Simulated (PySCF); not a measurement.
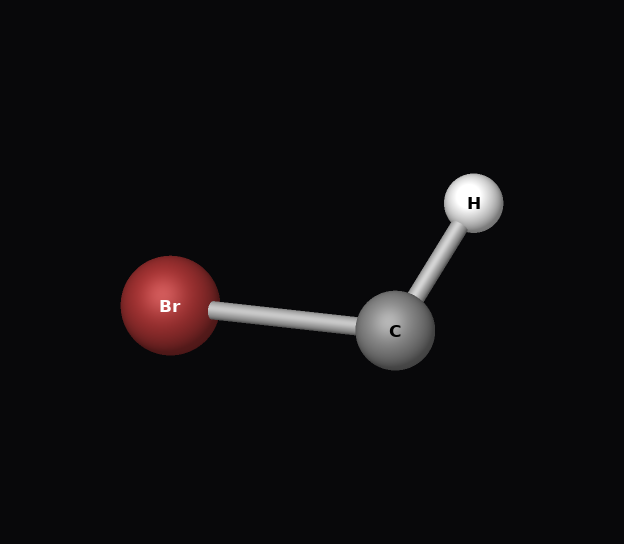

A ball-and-stick model of a molecule.

The computed structure is the end point of a PBE0-D3(BJ)/def2-TZVP optimisation. No frequency run is at hand to confirm it as a minimum.

Question: What is the molecular formula?

Answer: CHBr, 3 atoms: 1 carbon, 1 hydrogen and 1 bromine.

Question: What is its SMILES?

Answer: [CH]Br

Question: Name some functional groups or characteristic bonds that it holds.

Answer: Among them: C–Br bond.

The parts below concern this one geometry. Atoms keep their numbers from picture to picture.

**NMR shielding**

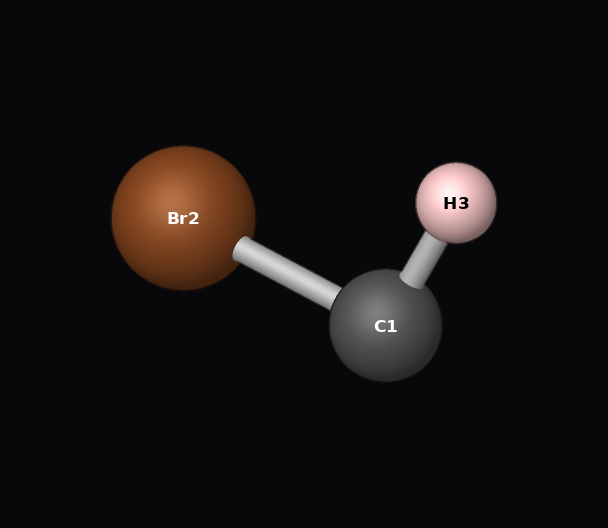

No frequency run is at hand to confirm it as a minimum. Level of theory: GIAO WP04/pcSseg-2 NMR shielding, non-relativistic, IEF-PCM chloroform (PySCF 2.14.0). Principal shieldings σ11 ≤ σ22 ≤ σ33, span Ω = σ33 − σ11, skew κ = 3(σiso − σ22)/Ω.

Give the shielding tensors of the C atoms.

```
atom      σ11     σ22    σ33    σiso       Ω      κ
  C1  −1726.2  −346.4  156.4  −638.7  1882.6  −0.47
```

Shieldings and span in ppm.

**Charges**

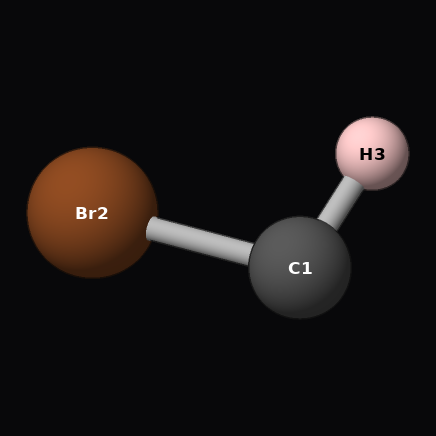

The questions are on ESP-fitted charges. No frequency run is at hand to confirm it as a minimum. Method: PBE0/pcSseg-2, gas phase (PySCF 2.14.0).

List the ESP-fitted charges.

```json
{"atom": "C1", "value (e)": "−0.37"}
{"atom": "Br2", "value (e)": "0.11"}
{"atom": "H3", "value (e)": "0.26"}
```

**Levels of theory compared**

No frequency run is at hand to confirm it as a minimum. Program: PySCF 2.14.0.

Compare HOMO–LUMO gap (eV), HOMO energy (eV) at these levels: B97-2/pcSseg-2; KT3/pcSseg-2; PBE0/pcSseg-2; WP04/pcSseg-2 in chloroform (IEF-PCM); ωB97X-D/pcSseg-2; ωB97X-D/pcSseg-2 in chloroform (IEF-PCM).

```csv
level,HOMO–LUMO gap (eV),HOMO energy (eV)
B97-2/pcSseg-2,3.33,−6.80
KT3/pcSseg-2,1.44,−5.84
PBE0/pcSseg-2,3.60,−7.04
WP04/pcSseg-2 in chloroform (IEF-PCM),2.79,−8.16
ωB97X-D/pcSseg-2,7.43,−8.94
ωB97X-D/pcSseg-2 in chloroform (IEF-PCM),7.51,−8.92
```

Wall times with 3 atoms in the input: B97-2/pcSseg-2 NMR shielding, 2.2 s; WP04/pcSseg-2 NMR shielding, 2.4 s; wB97X-D/pcSseg-2 NMR shielding (2 runs), 3 to 3.3 s each; KT3/pcSseg-2 NMR shielding, 3.3 s; PBE0/pcSseg-2 NMR shielding, 3.8 s; PBE0-D3(BJ)/def2-TZVP geometry optimisation, 5 s. They ran on one thread of Intel Xeon 6975P-C. The times give a sense of scale, and aren't a controlled comparison. The hosts were shared with other jobs.
